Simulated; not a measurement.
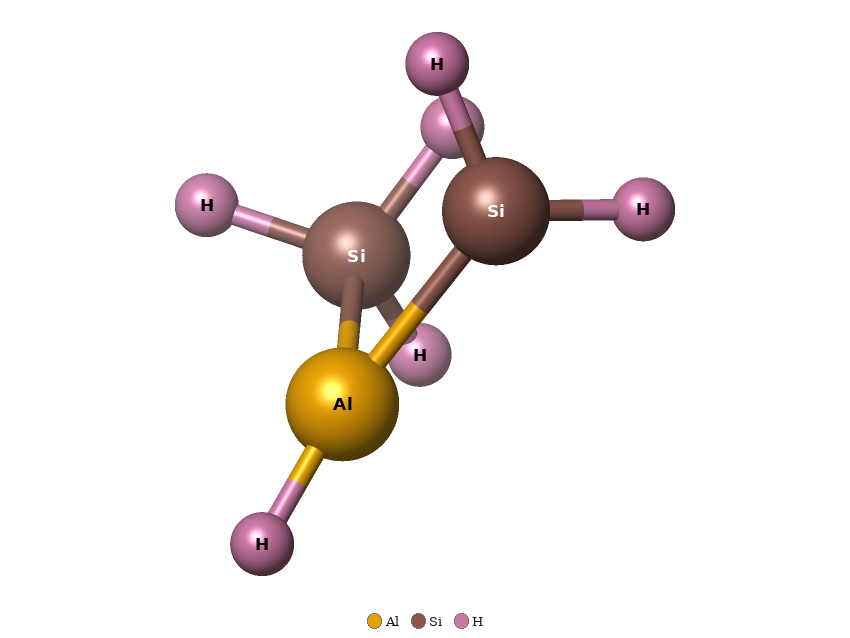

The species has charge +1 and is a spin singlet. Computed geometry: PBE-D4/def2-SVP optimisation. No frequency run is at hand to confirm it as a minimum. Method: RKS PBE-D4/def2-SVP.

Computed properties:

The species is AlH6Si2(+).
- dispersion correction: −17.5 kJ/mol

The run behind this (9 atoms in its input) needed 26 s (wall time) on 2 threads of Arm Neoverse V1. The host was shared with other jobs. The program was a development build.
